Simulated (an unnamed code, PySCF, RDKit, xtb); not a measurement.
# C3H8MgO: from the formula to a structure, part 3 of 3

Task: start from the formula C3H8MgO, draw up candidate structures, narrow them down in stages, and characterise the one that lies lowest at 298.15 K.

xtb, the unnamed code and PySCF; isolated molecules.

### 14 Frequencies after a tight-binding relaxation (GFN2-xTB)

start.xyz reads:

```xyz
13
c200a
C     -0.816296    -0.782262     1.539352
C      0.661731    -0.459968     1.373136
C      1.141911    -0.521993    -0.078010
Mg    -0.034270     0.608615    -1.405573
O     -1.002899     1.562495    -2.539446
H     -1.454655    -0.051830     1.004978
H     -1.548847     2.091016    -3.110895
H     -1.055311    -1.778832     1.132676
H     -1.133390    -0.769259     2.593898
H      1.242210    -1.156741     2.007980
H      0.857184     0.543078     1.793081
H      2.199797    -0.211847    -0.148472
H      1.123959    -1.571835    -0.429134
```

The run is started by

```
$ xtb start.xyz --gfn 2 --ohess tight
```

The program printed, cut to the lines that bear on the results:

```text
[...]
         ::                     SUMMARY                     ::
         :::::::::::::::::::::::::::::::::::::::::::::::::::::
         :: total energy             -15.109196943073 Eh    ::
         :: gradient norm              0.000349607174 Eh/a0 ::
         :: HOMO-LUMO gap              3.084682145386 eV    ::
         ::.................................................::
         :: SCC energy               -15.289246555021 Eh    ::
         :: -> isotropic ES            0.106786112634 Eh    ::
         :: -> anisotropic ES          0.004485801349 Eh    ::
         :: -> anisotropic XC          0.004999570536 Eh    ::
         :: -> dispersion             -0.006172327179 Eh    ::
         :: repulsion energy           0.180049611948 Eh    ::
         :: add. restraining           0.000000000000 Eh    ::
         :: total charge              -0.000000000000 e     ::
         :::::::::::::::::::::::::::::::::::::::::::::::::::::
[...]
          | TOTAL ENERGY              -15.109196943066 Eh   |
          | TOTAL ENTHALPY            -14.997496496526 Eh   |
          | TOTAL FREE ENERGY         -15.038227367020 Eh   |
          | GRADIENT NORM               0.000349603973 Eh/α |
[...]
```

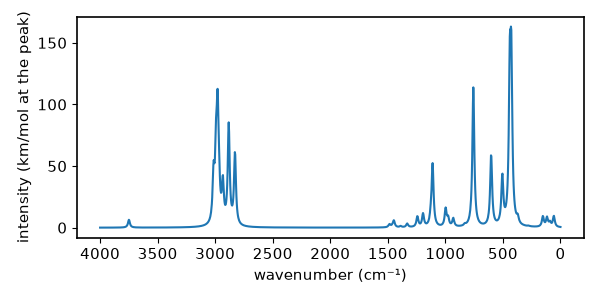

Harmonic infrared spectrum, unscaled, lines broadened by 10 cm⁻¹.

### 15 Electronic excitations (TD-CAM-B3LYP/def2-SVPD)

An in-house driver calls PySCF's response routines at TD-CAM-B3LYP/def2-SVPD; it has no typed input.

The program printed:

```text
coarse grid: 10928 points
cycle   1  E = -393.9536620130  dE =  2.388e-01  |g| = 8.657e-01  |ddm| = 4.901e+00
cycle   2  E = -393.7092244082  dE =  2.444e-01  |g| = 1.418e+00  |ddm| = 1.665e+00
cycle   3  E = -394.1123057727  dE = -4.031e-01  |g| = 8.955e-02  |ddm| = 9.642e-01
cycle   4  E = -394.1138430968  dE = -1.537e-03  |g| = 5.452e-02  |ddm| = 2.188e-01
cycle   5  E = -394.1146317084  dE = -7.886e-04  |g| = 5.702e-03  |ddm| = 7.058e-02
cycle   6  E = -394.1146462374  dE = -1.453e-05  |g| = 2.932e-03  |ddm| = 2.250e-02
cycle   7  E = -394.1146491924  dE = -2.955e-06  |g| = 8.246e-04  |ddm| = 7.987e-03
final grid: 99344 points
cycle   8  E = -394.1735913473  dE = -2.676e-05  |g| = 3.117e-03  |ddm| = 4.946e-02
cycle   9  E = -394.1735915104  dE = -1.631e-07  |g| = 3.273e-03  |ddm| = 8.765e-03
cycle  10  E = -394.1735940027  dE = -2.492e-06  |g| = 3.829e-04  |ddm| = 3.578e-03
cycle  11  E = -394.1735940252  dE = -2.248e-08  |g| = 2.696e-04  |ddm| = 5.329e-04
cycle  12  E = -394.1735940407  dE = -1.553e-08  |g| = 3.191e-05  |ddm| = 3.335e-04
cycle  13  E = -394.1735940411  dE = -3.386e-10  |g| = 1.372e-05  |ddm| = 6.819e-05
converged SCF energy = -394.1735940411

Static polarisability (au): isotropic 66.518, principal 57.530 64.049 77.976

Singlet excitations
state   eV       nm        f      main configurations
  1   5.4225    228.6   0.17907   H->L 0.90
  2   5.8860    210.6   0.01862   H->L+1 0.73, H-2->L 0.14
  3   6.0083    206.4   0.00773   H-1->L 0.63, H->L+2 0.17, H-2->L 0.09
  4   6.0902    203.6   0.09917   H-2->L 0.66, H->L+1 0.16, H-1->L 0.11
  5   6.2021    199.9   0.12392   H->L+2 0.67, H-1->L 0.17
  6   6.6655    186.0   0.05692   H->L+3 0.78
  7   7.0369    176.2   0.00001   H-1->L+1 0.73, H-2->L+1 0.11
  8   7.1110    174.4   0.00097   H-2->L+1 0.45, H-1->L+2 0.29

Triplet excitations (Tamm-Dancoff, eV): 4.4537 5.5809 5.7336
```

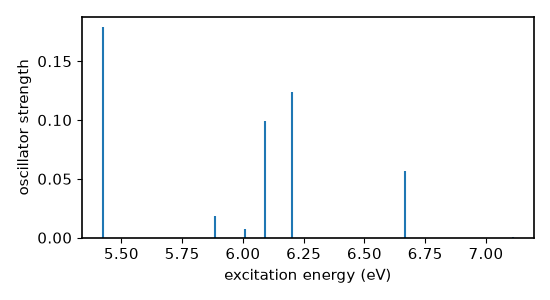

Vertical excitations as sticks.

The roots found:

```
excited state  energy (eV)  strength
            1        5.423    0.1791
            2        5.886    0.0186
            3        6.008    0.0077
            4        6.090    0.0992
            5        6.202    0.1239
            6        6.665    0.0569
            7        7.037    0.0000
            8        7.111    0.0010
```

### 16 NMR shieldings (GIAO PBE0/pcSseg-1)

An in-house driver calls PySCF's response routines at GIAO PBE0/pcSseg-1; it has no typed input.

The program printed:

```text
coarse grid: 10928 points
cycle   1  E = -393.8599707804  dE =  2.262e-01  |g| = 9.711e-01  |ddm| = 3.116e+00
cycle   2  E = -393.4868347381  dE =  3.731e-01  |g| = 1.648e+00  |ddm| = 1.640e+00
cycle   3  E = -394.0434543347  dE = -5.566e-01  |g| = 1.483e-01  |ddm| = 1.130e+00
cycle   4  E = -394.0470213861  dE = -3.567e-03  |g| = 8.636e-02  |ddm| = 1.827e-01
cycle   5  E = -394.0489105926  dE = -1.889e-03  |g| = 1.153e-02  |ddm| = 7.503e-02
cycle   6  E = -394.0489365771  dE = -2.598e-05  |g| = 4.839e-03  |ddm| = 1.264e-02
cycle   7  E = -394.0489422287  dE = -5.652e-06  |g| = 9.202e-04  |ddm| = 4.057e-03
final grid: 99344 points
cycle   8  E = -394.0899428177  dE = -2.360e-05  |g| = 8.167e-03  |ddm| = 1.631e-02
cycle   9  E = -394.0899292303  dE =  1.359e-05  |g| = 1.117e-02  |ddm| = 1.444e-02
cycle  10  E = -394.0899583766  dE = -2.915e-05  |g| = 9.382e-04  |ddm| = 8.456e-03
cycle  11  E = -394.0899585291  dE = -1.525e-07  |g| = 2.405e-04  |ddm| = 6.668e-04
cycle  12  E = -394.0899585410  dE = -1.191e-08  |g| = 5.307e-05  |ddm| = 1.974e-04
cycle  13  E = -394.0899585414  dE = -4.227e-10  |g| = 2.342e-05  |ddm| = 4.738e-05
converged SCF energy = -394.0899585414

GIAO shielding tensors (ppm)
atom      isotropic    diamagn.    paramagn.     s11        s22        s33       span
  0 C      158.134     247.429     -89.295    135.147    155.517    183.739     48.592
  1 C      160.740     242.192     -81.451    155.374    157.641    169.206     13.831
  2 C      178.301     249.107     -70.806    154.423    169.618    210.864     56.441
  3 Mg     512.504     710.738    -198.234    406.694    420.323    710.496    303.802
  4 O      372.772     395.789     -23.017    347.341    353.396    417.578     70.237
  5 H       30.994      30.383       0.611     27.766     29.982     35.233      7.467
  6 H       31.668      33.550      -1.882     23.213     23.406     48.383     25.170
  7 H       30.244      29.361       0.883     27.168     28.097     35.468      8.300
  8 H       29.679      27.891       1.788     25.193     26.822     37.021     11.827
  9 H       29.222      28.084       1.138     23.607     27.963     36.096     12.489
 10 H       30.019      29.372       0.648     25.424     28.610     36.024     10.599
 11 H       30.669      30.136       0.532     25.620     28.421     37.965     12.346
 12 H       31.106      30.486       0.620     26.968     29.191     37.160     10.192
```

Isotropic shieldings, averaged over atoms that the bond graph makes equivalent (absolute, not shifts):

```
     atoms  shielding (ppm)
        C1            158.1
        C2            160.7
        C3            178.3
       Mg4            512.5
        O5            372.8
H6, H8, H9            30.31
        H7            31.67
  H10, H11            29.62
  H12, H13            30.89
```

### 17 The cation at the same geometry (PBE0/def2-TZVPD)

input.yaml reads:

```yaml
crystal:
  periodic: [false, false, false]
  atoms:
    - symbol: C
      position_ang: [-0.816296, -0.782262, 1.539352]
    - symbol: C
      position_ang: [0.661731, -0.459968, 1.373136]
    - symbol: C
      position_ang: [1.141911, -0.521993, -0.078010]
    - symbol: Mg
      position_ang: [-0.034270, 0.608615, -1.405573]
    - symbol: O
      position_ang: [-1.002899, 1.562495, -2.539446]
    - symbol: H
      position_ang: [-1.454655, -0.051830, 1.004978]
    - symbol: H
      position_ang: [-1.548847, 2.091016, -3.110895]
    - symbol: H
      position_ang: [-1.055311, -1.778832, 1.132676]
    - symbol: H
      position_ang: [-1.133390, -0.769259, 2.593898]
    - symbol: H
      position_ang: [1.242210, -1.156741, 2.007980]
    - symbol: H
      position_ang: [0.857184, 0.543078, 1.793081]
    - symbol: H
      position_ang: [2.199797, -0.211847, -0.148472]
    - symbol: H
      position_ang: [1.123959, -1.571835, -0.429134]
basis:
  gaussian: {orbitals: def2-TZVPD}
total_charge: 1
magnetization: {spin_polarized: true, initial_magnetization: 1}
hamiltonian: {xc: pbe0}
```

The run is started by

```
$ dft run input.yaml --threads 2 --pin off --max-ram 4350MiB --events-out events.jsonl --progress --plain --runs-dir runs
```

The program printed, cut to the lines that bear on the results:

```text
Warning: RAYON_NUM_THREADS=2 ignored (pool sized by the plan → 2); use --threads N
[... 2 set-up lines as earlier in the session ...]
[...]
1422 factors; their error is unknown
[...]
mean field -10718.23973539 eV, -393.8880451916 hartree, gradient 4.1e-6 eV, S^2 0.754720; 6 other end points of the search recorded, 0 dependent functions left out
reference -10718.23977997 eV, -393.8880468300 hartree; 23, 22 occupied and 235, 236 virtual orbitals, 1422 factors
Total energy: -10718.23977997 eV, -393.8880468300 hartree
```

Wall time 94 s (2 threads of Intel Xeon at 2.50GHz (Skylake/Cascade Lake), shared host); peak memory 1.2 GiB.

Difference from the parent: 8.75 eV.

### 18 The anion at the same geometry (PBE0/def2-TZVPD)

input.yaml reads:

```yaml
crystal:
  periodic: [false, false, false]
  atoms:
    - {symbol: C, position_ang: [-0.816296, -0.782262, 1.539352]}
    - {symbol: C, position_ang: [0.661731, -0.459968, 1.373136]}
    - {symbol: C, position_ang: [1.141911, -0.521993, -0.078010]}
    - {symbol: Mg, position_ang: [-0.034270, 0.608615, -1.405573]}
    - {symbol: O, position_ang: [-1.002899, 1.562495, -2.539446]}
    - {symbol: H, position_ang: [-1.454655, -0.051830, 1.004978]}
    - {symbol: H, position_ang: [-1.548847, 2.091016, -3.110895]}
    - {symbol: H, position_ang: [-1.055311, -1.778832, 1.132676]}
    - {symbol: H, position_ang: [-1.133390, -0.769259, 2.593898]}
    - {symbol: H, position_ang: [1.242210, -1.156741, 2.007980]}
    - {symbol: H, position_ang: [0.857184, 0.543078, 1.793081]}
    - {symbol: H, position_ang: [2.199797, -0.211847, -0.148472]}
    - {symbol: H, position_ang: [1.123959, -1.571835, -0.429134]}
basis:
  gaussian:
    orbitals: def2-TZVPD
hamiltonian:
  xc: {name: PBE0}
total_charge: -1
scf:
  lower_state_search: "off"
magnetization:
  spin_polarized: true
  initial_magnetization: 1
```

The run is started by

```
$ dft run input.yaml --threads 2 --pin off --max-ram 4350MiB --events-out events.jsonl --progress --plain --runs-dir runs
```

The program printed, cut to the lines that bear on the results:

```text
Warning: RAYON_NUM_THREADS=2 ignored (pool sized by the plan → 2); use --threads N
[... 2 set-up lines as earlier in the session ...]
[...]
1422 factors; their error is unknown
[...]
mean field -10726.61183735 eV, -394.1957142641 hartree, gradient 1.6e-6 eV, S^2 0.751287; 0 other end points of the search recorded, 0 dependent functions left out
reference -10726.61188635 eV, -394.1957160646 hartree; 24, 23 occupied and 234, 235 virtual orbitals, 1422 factors
Total energy: -10726.61188635 eV, -394.1957160646 hartree
Checks for a lower state left out: stability, starts, cluster_reference, orbital_swaps, neighbouring_geometries, increment
```

Wall time 25 s (2 threads of Intel Xeon at 2.50GHz (Skylake/Cascade Lake), shared host); peak memory 0.82 GiB.

Parent less the species with the added electron: -0.38 eV. The extra electron isn't bound at this geometry, so the number measures the basis, not the molecule.

### 19 The triplet at the same geometry (PBE0/def2-TZVPD)

input.yaml: that of step 18 with these lines changed.

```diff
@@ -21,7 +21,4 @@
   xc: {name: PBE0}
-total_charge: -1
-scf:
-  lower_state_search: "off"
 magnetization:
   spin_polarized: true
-  initial_magnetization: 1
+  initial_magnetization: 2
```

The run is started by

```
$ dft run input.yaml --threads 2 --pin off --max-ram 4350MiB --events-out events.jsonl --progress --plain --runs-dir runs
```

The program printed, cut to the lines that bear on the results:

```text
Warning: RAYON_NUM_THREADS=2 ignored (pool sized by the plan → 2); use --threads N
[... 2 set-up lines as earlier in the session ...]
[...]
1422 factors; their error is unknown
[...]
mean field -10722.72244615 eV, -394.0527817737 hartree, gradient 3.3e-5 eV, S^2 2.005439; 6 other end points of the search recorded, 0 dependent functions left out
reference -10722.72250094 eV, -394.0527837872 hartree; 24, 22 occupied and 234, 236 virtual orbitals, 1422 factors
Total energy: -10722.72250094 eV, -394.0527837872 hartree
```

It took 57 s on 2 threads of Intel Xeon at 2.50GHz (Skylake/Cascade Lake), shared host; peak memory 0.95 GiB.

It lies 4.27 eV above the singlet.

### 20 What came out

The summary covers parts 1 to 3.

```
                                                       quantity                                                                      value
                                         lowest structure found                                               CC[CH2][Mg][OH], singlet, C1
                                                  next finalist                           CC(C)[O][MgH], singlet, 9.0 kcal/mol higher in G
                      share at equilibrium, among the finalists                                                                    100.0 %
                                                         funnel  107 starts, 80 minima at GFN2-xTB, 19 screening runs, 6 relaxed, 4 ranked
harmonic wavenumbers, lowest and highest (PBE0-D3(BJ)/def2-SVP)                                                           61 and 4099 cm⁻¹
                            rotational constants, same geometry                                              0.2783, 0.05771, 0.05016 cm⁻¹
                                dipole moment (PBE0/def2-TZVPD)                                                                     0.37 D
                                  HOMO energy (PBE0/def2-TZVPD)                                                                   -6.69 eV
                                  LUMO energy (PBE0/def2-TZVPD)                                                                   -0.73 eV
                                HOMO–LUMO gap (PBE0/def2-TZVPD)                                                                    5.96 eV
                     lowest excitation (TD-CAM-B3LYP/def2-SVPD)                                                        5.42 eV (f = 0.179)
            lowest triplet excitation, same level, Tamm-Dancoff                                                                    4.45 eV
                                     vertical ionisation energy                                                                    8.75 eV
                                     vertical electron affinity                         -0.38 eV (unbound: the value depends on the basis)
                                  vertical triplet less singlet                                                                   +4.27 eV
```

**Reading.** The search ends on `CC[CH2][Mg][OH]`. Among the finalists first place is clear (9.0 kcal/mol); structures outside the list aren't covered. PBE0-D3(BJ)/def2-SVP, HF/def2-SVP and MP2/def2-SVP already put its bonding pattern lowest among the structures in one piece; GFN2-xTB, HF/STO-3G and r2SCAN-D4/def2-SVP favour the singlet CC(C)[O][MgH]. 30 minima inside the window were never screened. Lowest found is not proven lowest: the search is finite, and each finalist counts with one conformer. Patterns outside the rules of the enumeration were met only by chance. Bonds to the alkali or alkaline-earth atom are largely ionic, and its place along soft bends is ill-defined.
